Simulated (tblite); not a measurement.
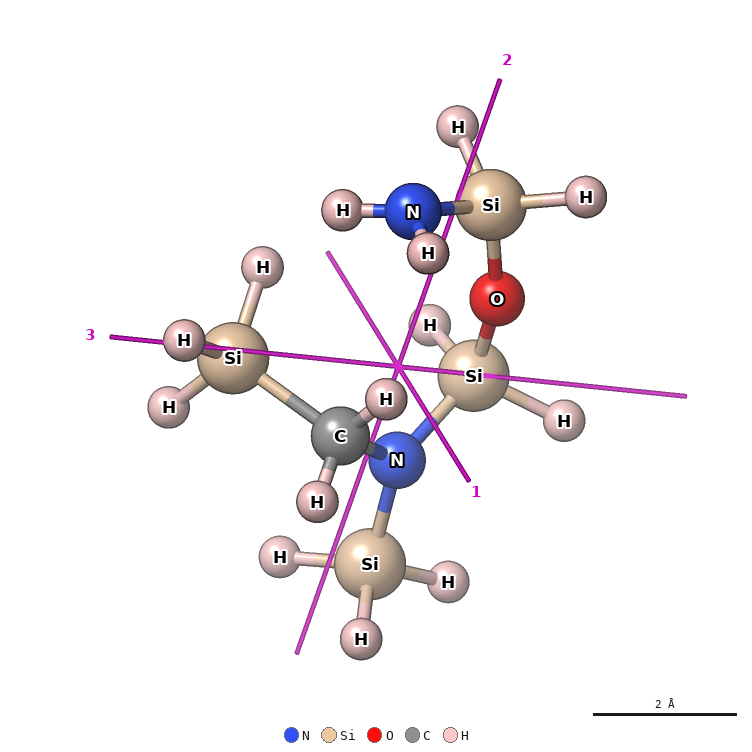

The three principal axes of inertia are drawn and numbered. Distant atoms are faded towards the background colour. The geometry was computed by an optimisation with GFN2-xTB. A GFN2-xTB frequency run at this geometry shows a minimum. Masses are those of the most abundant isotopes; constants are for the rigid equilibrium geometry.

> Which line is the a axis (least moment of inertia), which b and which c?

a is line 2, b is line 3, c is line 1; the moments are 359, 788, 1038 u Å².

> Classify the rotor and give the rotational constants (GHz).

An asymmetric top (C1): A = 1.41, B = 0.641, C = 0.487 GHz. Ray's parameter κ is −0.66, nearer the prolate limit.

The GFN2-xTB harmonic vibrations run behind this (22 atoms in its input) took 1.3 s of wall time on one thread of Intel Xeon 6975P-C, with a peak memory of 0.19 GiB. The host was shared with other jobs, which can slow a run.
